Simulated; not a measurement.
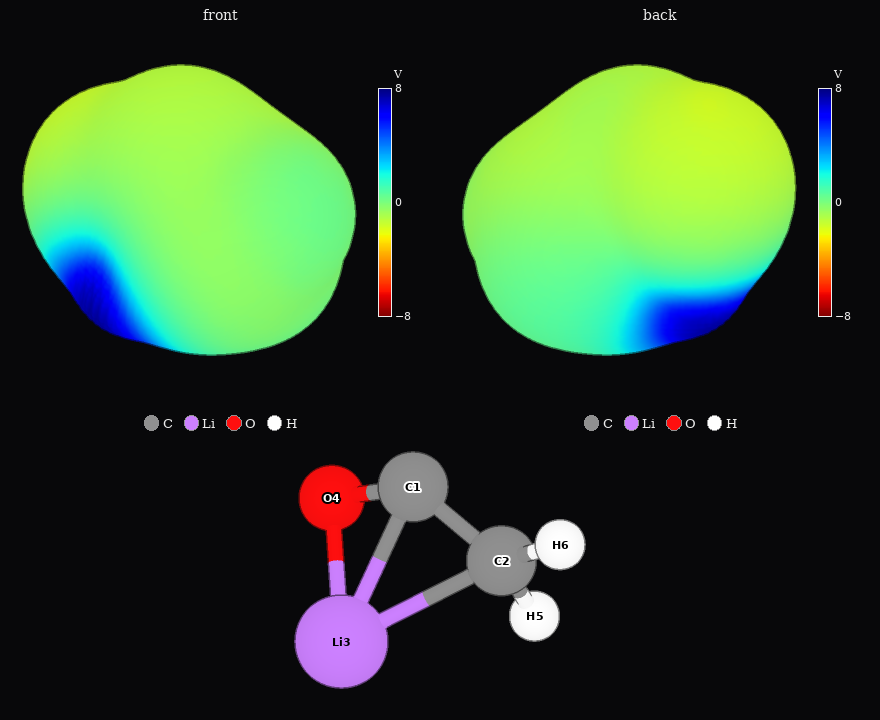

C2H2LiO (doublet). The molecular electrostatic potential painted on the density surface at 0.001 e/bohr³, seen from the front and from behind; red is negative and blue positive. The bare structure is drawn below in the same view.

Geometry: B3LYP-D3(BJ)/def2-SVP.

Level of theory: isolated molecule in a Gaussian basis; Kohn-Sham density functional theory, functional PBE0.

```yaml
atoms:
  - { symbol: C, position_ang: [0.5488, 0.0361, 0.6228] }
  - { symbol: C, position_ang: [-0.4406, 0.9686, 0.4012] }
  - { symbol: Li, position_ang: [1.3312, 1.2421, -0.7668] }
  - { symbol: O, position_ang: [1.3621, -0.4702, -0.1832] }
  - { symbol: H, position_ang: [-0.9564, 0.9703, -0.5799] }
  - { symbol: H, position_ang: [-0.9865, 1.4226, 1.2294] }
```

Q: Where is the surface potential most negative and most positive?

A: The most negative region (about −1.7 V) lies over O4, the most positive (about +7.5 V) over Li3. O4 is a likely acceptor of a hydrogen bond.

Q: What dipole moment does the calculation give?

A: Its dipole moment is 4.87 D.

Run time: the run behind this (6 atoms in its input) took 15 s of wall time on one thread of Intel Xeon at 2.5 GHz (Skylake/Cascade Lake). Command: `dft run input.yaml --threads 1 --pin off --max-ram 2610MiB --events-out events.jsonl --progress --plain --runs-dir runs`. The host was shared, so the time is rough. The program was a development build.
